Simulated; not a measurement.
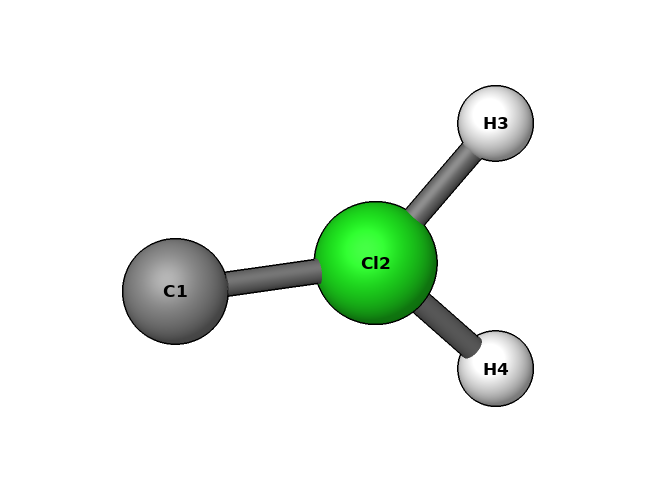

The questions are on Mulliken charges. State: charge +1, singlet. The geometry was computed by an optimisation with PBE-D4/def2-SVP. No frequency run is at hand to confirm it as a minimum. Properties computed with RKS PBE-D4/def2-SVP.

Give the Mulliken charges atom by atom.

```
atom  value (e)
  C1       0.16
 Cl2       0.39
  H3       0.23
  H4       0.23
```

Mulliken values depend strongly on the basis set and can even reverse the polarity of a bond.

Timing: the run behind this (4 atoms in its input) took 2.7 s on 2 threads of Arm Neoverse V2. The host was shared with other jobs. The program was a development build.
